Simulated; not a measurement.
## Electronic structure of H5NSi···H2 in real space

Input

```
crystal:
  periodic: [false, false, false]
  atoms:
    - { symbol: Si, position_ang: [-0.09722, 0.196952, 0.151537] }
    - { symbol: "N", position_ang: [-0.096282, 0.287006, 1.939028] }
    - { symbol: H, position_ang: [-0.797712, -0.224281, 2.477321] }
    - { symbol: H, position_ang: [0.787204, 0.346321, 2.44629] }
    - { symbol: H, position_ang: [1.320872, 0.316335, -0.327677] }
    - { symbol: H, position_ang: [-0.885485, 1.338476, -0.438534] }
    - { symbol: H, position_ang: [-0.726496, -1.07162, -0.36435] }
    - { symbol: H, position_ang: [1.202029, -2.026004, 0.862938] }
    - { symbol: H, position_ang: [0.94229, -1.665385, 1.432946] }
basis:
  gaussian: { orbitals: def2-SVP }
hamiltonian:
  xc: pbe
  dispersion: d4
relax:
  f_tol: 0.03
  max_steps: 50
output:
  orbitals: {}
```

Launched as:

```sh
dft run input.yaml --threads 2 --pin off --max-ram 3072MiB --backend cpu --events-out ev --progress --plain --runs-dir out
```

The fields are those of the run's last geometry, not of the input's.

Theory: RKS PBE-D4/def2-SVP.

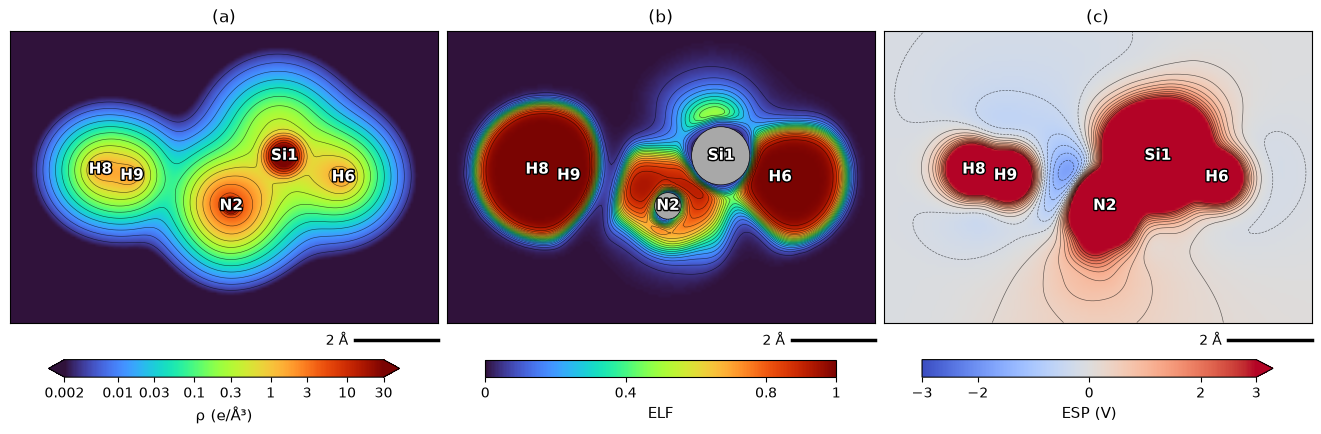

Figure 1. (a) total electron density; (b) electron localisation function; (c) molecular electrostatic potential on the plane of atoms N2, Si1 and H6. Grey discs cover the atomic cores in the ELF map.

> Read the bonding off the picture.

The plane passes through Si, N and H nuclei.
N2···H9 (2.50 Å): the density falls to about 0.08 e/Å³ on the way; the ELF dips to about 0.05 between them (a non-bonded, intermolecular contact).
Si–N (1.75 Å): ρ at the midpoint is about 1 e/Å³; the ELF peaks at about 0.90 between the atoms, as expected for a polar covalent bond.
H–H (0.77 Å): the density is about 1.6 e/Å³ at the midpoint; the ELF peaks at about 1 between the atoms.
Si–H (1.52 Å): the density is about 0.74 e/Å³ at the midpoint; the ELF climbs to about 1 towards the hydrogen, as it does in any bond to H.
The ELF also peaks beside N2, away from the bonds: lone-pair regions.
Outside the dense part of the complex the potential is most negative (−1.8 V) near N2.

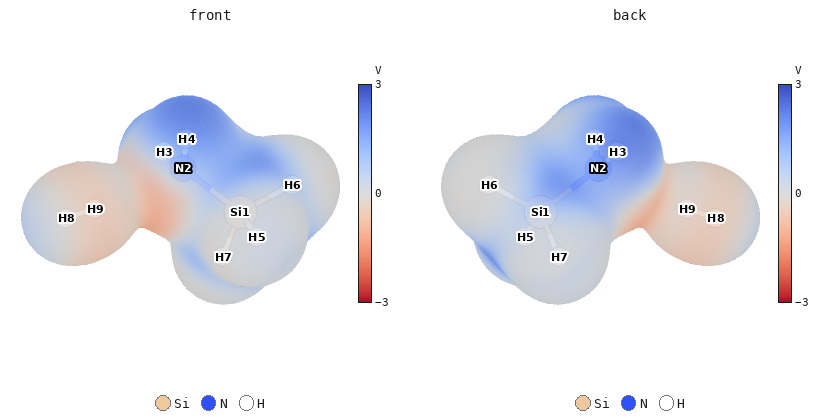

Figure 2. The molecular electrostatic potential painted on the density surface at 0.004 e/bohr³, seen from the front and from behind; red is negative and blue positive.

> Which sites attract a positive test charge, and which a negative one?

A positive charge is drawn to the negative regions and a negative charge to the positive ones. The most negative region (about −1.1 V, or −25 kcal/mol for a unit charge) lies over the gap between the two molecules, near Si1, N2 and H9, the most positive (about +2.2 V, or +51 kcal/mol for a unit charge) over H3 and H4. N2 is a likely acceptor of a hydrogen bond.

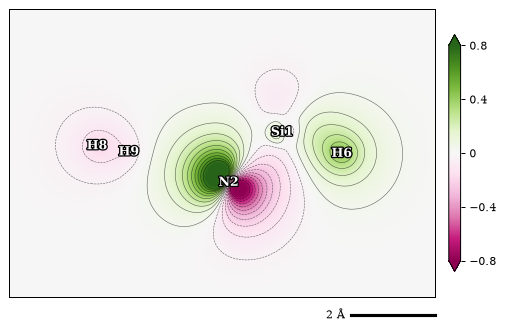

Figure 3. The HOMO on the plane of atoms N2, Si1 and H6 (values in Å⁻³ᐟ²; the overall sign is arbitrary).

> What is the character of this orbital?

By Hirshfeld shares it lies mainly on N2 (about 65 %) and H6 (about 10 %). Its energy is −5.94 eV.

Cost: the PBE-D4/def2-SVP relaxation behind this (9 atoms in its input) needed 13 s of wall time on 2 threads of Arm Neoverse V2, with a peak memory of 0.11 GiB. The host was shared, and the program was a development build.
